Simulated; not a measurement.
## Ligand exchange: C3H8Sn + BiCl3 → C2H5ClSn + Bi(CH3)Cl2

Species: C3H8Sn `C=[CH][SnH2][CH3]`, singlet; BiCl3 (bismuth trichloride) `[Cl][Bi]([Cl])[Cl]`, singlet; C2H5ClSn `C=[CH][SnH2][Cl]`, singlet; Bi(CH3)Cl2, singlet. The partners trade CH3 for Cl: Sn–CH3 and Bi–Cl bonds give way to Sn–Cl and Bi–CH3.

Shapes, held fixed at every level: PBE0-D4/def2-TZVP. Flexible molecules stand in one conformer, not always the lowest. Programs: an electronic-structure code. The zero-point and thermal change to 298 K, harmonic and unscaled (PBE0-D4/def2-TZVP), is +0.3 kJ/mol.

```tsv
level	kind	ΔH(298 K) (kJ/mol)	less CCSD(T)/def2-TZVPP	core time (sum over the molecules)
HF/def2-SVP	Hartree–Fock	-28.9	-16.5	–
HF/def2-TZVPP	Hartree–Fock	-26.2	-13.8	–
B3LYP-D4/def2-TZVPP	global hybrid	-6.2	+6.2	58 s
r2SCAN0-D4/def2-TZVPP	global hybrid	-11.4	+1.0	60 s
wB97M-V/def2-TZVPP	range-separated hybrid	-11.9	+0.5	2.2 min
wB97X-V/def2-TZVPP	range-separated hybrid	-12.7	-0.3	86 s
CCSD(T)/def2-SVP	coupled cluster or CI	-17.6	-5.2	47 s
CCSD(T)/def2-TZVPP	coupled cluster or CI	-12.4	0.0	17 min
```

The highest level, CCSD(T)/def2-TZVPP, gives ΔH(298 K) = -12.4 kJ/mol; the levels span -28.9 to -6.2. The column of differences is taken from that level and isn't an error. No measured value is set beside it here. For atoms past krypton def2 sets carry core potentials with scalar relativity. Outer-core shells of Bi, Sn are correlated in most correlated rows, in sets that cover them unevenly. Core time is wall time times threads, on shared x86 and Arm servers, and rough.

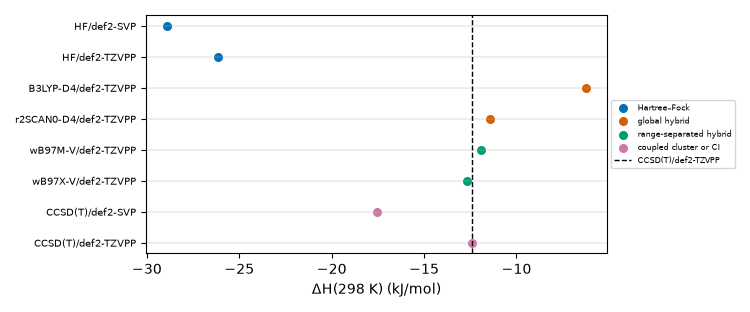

The values of the table, level by level.

Run times: 28 timed runs behind this (inputs of 4 to 12 atoms) needed 2.6 s to 1.9 min of wall time each (median 6.8 s), on 2 to 4 threads of Intel Xeon Platinum 8488C or Intel Xeon Platinum 8581C (where recorded). For example: CCSD(T)/def2-SVP single point (4 runs), 3 to 4.2 s each; PBE0-D4/def2-TZVP vibrational analysis (4 runs), 77 s to 1.9 min each. Each time covers all that its run computed. Some hosts were shared, and the program was a development build.
